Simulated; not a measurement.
**Phonon calculation of CH3AlFO (charge −1)**

CH3AlFO, charge −1, computed with RKS revPBE/def2-SVP.

It belongs to a series of runs on one base structure; here: vibrations at the highest image of the band.

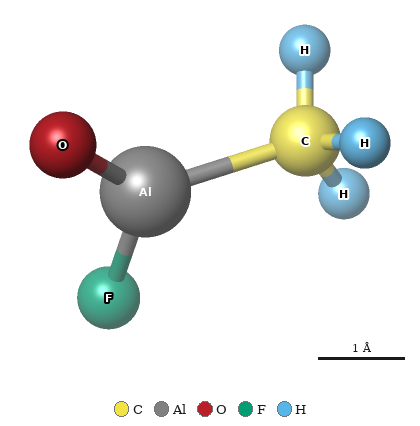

The structure (ball-and-stick view, seen at a tilt). Sticks mark near contacts. Bond lengths as drawn: Al–C 2.03 Å, Al–F 1.74 Å, Al–O 1.66 Å and C–H 1.11 Å.

### Summary

- outcome: converged
- total energy: −12440.2047 eV
- mean-field energy: −12440.2047 eV
- largest force (length of the vector): 0.056 eV/Å
- hardware: 1 thread of an Arm (aarch64) CPU, shared host
- wall time: 46 s
- peak memory: 0.1 GiB

### Input file
```yaml
crystal:
  periodic: [false, false, false]
  atoms:
    - { symbol: C, position_ang: [-0.385798, 0.79556, -0.21423] }
    - { symbol: Al, position_ang: [0.472578, -0.951603, 0.366545] }
    - { symbol: O, position_ang: [0.769394, -1.514777, 1.901293] }
    - { symbol: F, position_ang: [0.850686, -1.79206, -1.10762] }
    - { symbol: H, position_ang: [-1.453954, 0.83409, 0.1014] }
    - { symbol: H, position_ang: [0.107376, 1.67044, 0.26786] }
    - { symbol: H, position_ang: [-0.360282, 0.958341, -1.315247] }
total_charge: -1
basis:
  gaussian: { orbitals: def2-SVP }
hamiltonian:
  xc: revpbe
phonons: {}
```

Command:
```bash
dft run input.yaml --threads 1 --pin off --max-ram 2048MiB --backend cpu --events-out ev --progress --plain --runs-dir out
```

### The program's output
```
Engine: dft, aarch64-unknown-linux-gnu
Functional definition: revPBE
  parameter kappa = 1.245
  parameter beta = 0.06672455060314922
  exchange = pbe_x(kappa = kappa, mu = beta*pi^2/3)
  correlation = pbe_c(beta = beta)
816 factors; their error is unknown
mean field evaluation 1: about -12431.7344 eV, gradient 6.0e1 eV
mean field evaluation 2: about -12272.8381 eV, gradient 1.9e2 eV
mean field evaluation 4: about -12439.9605 eV, gradient 8.3e0 eV
mean field evaluation 8: about -12440.2458 eV, gradient 5.6e-1 eV
mean field evaluation 16: about -12440.2046 eV, gradient 9.7e-4 eV
mean field -12440.20463546 eV, -457.1690880797 hartree, gradient 4.0e-5 eV, S^2 0.000000; 0 other end points of the search recorded, 0 dependent functions left out
the calculation of the forces begins
reference -12440.20468102 eV, -457.1690897537 hartree; 20, 20 occupied and 55, 55 virtual orbitals, 816 factors
these checks for a lower state are left out or cut short: stability, starts, cluster_reference, orbital_swaps, neighbouring_geometries, increment
816 factors; their error is unknown
mean field -12440.20453035 eV, -457.1690842168 hartree, gradient 2.1e-6 eV, S^2 0.000000; 0 other end points of the search recorded, 0 dependent functions left out
[... from here on the field's lines of each further geometry are left out, up to the last ...]
the calculation of the forces begins
reference -12440.20458030 eV, -457.1690860524 hartree; 20, 20 occupied and 55, 55 virtual orbitals, 816 factors
these checks for a lower state are left out or cut short: stability, starts, cluster_reference, orbital_swaps, neighbouring_geometries, increment
816 factors; their error is unknown
mean field -12440.20454663 eV, -457.1690848152 hartree, gradient 2.8e-6 eV, S^2 0.000000; 0 other end points of the search recorded, 0 dependent functions left out
the calculation of the forces begins
reference -12440.20459219 eV, -457.1690864893 hartree; 20, 20 occupied and 55, 55 virtual orbitals, 816 factors
WARN: phonons: modes at or below zero, which the zero-point energy, F, S and C_V leave out: 1, the lowest at -72.93 cm⁻¹. A minimum has none, and a first-order saddle one
Total energy: -12440.20468102 eV, -457.1690897537 hartree
Atom 0 at    -0.385798     0.795560    -0.214230 Å, force     0.007835     0.005773     0.008197 eV/Å
Atom 1 at     0.472578    -0.951603     0.366545 Å, force     0.027237    -0.047323    -0.010720 eV/Å
Atom 2 at     0.769394    -1.514777     1.901293 Å, force    -0.010051     0.021862    -0.002693 eV/Å
Atom 3 at     0.850686    -1.792060    -1.107620 Å, force    -0.014273     0.021361     0.011117 eV/Å
Atom 4 at    -1.453954     0.834090     0.101400 Å, force    -0.007006    -0.000428    -0.003668 eV/Å
Atom 5 at     0.107376     1.670440     0.267860 Å, force    -0.002488    -0.003323    -0.000038 eV/Å
Atom 6 at    -0.360282     0.958341    -1.315247 Å, force    -0.001253     0.002079    -0.002194 eV/Å
Dipole moment:    -0.241063     0.469101    -0.628329 e Å
Vibrations: -72.93 190.16 240.67 262.78 521.45 594.06 633.69 701.65 996.80 1121.67 1391.02 1393.80 2924.96 3009.63 3021.39 cm⁻¹, zero-point energy 1.054097 eV
```

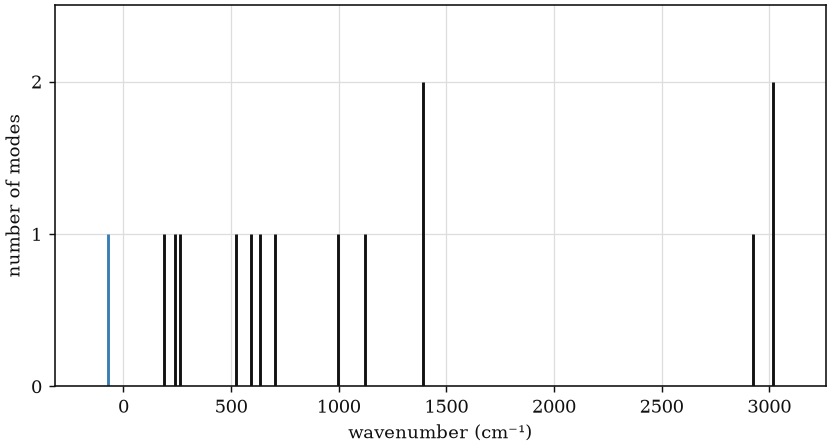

Harmonic vibrational wavenumbers from the force constants; neighbouring modes closer than 14 cm⁻¹ are counted in one stick, and imaginary ones are drawn at negative wavenumbers. 15 modes from 73i to 3021 cm⁻¹, 1 imaginary beyond 8i (73i cm⁻¹): not a clean minimum; so soft a mode can be a shallow saddle, an incomplete relaxation or noise of the force constants.
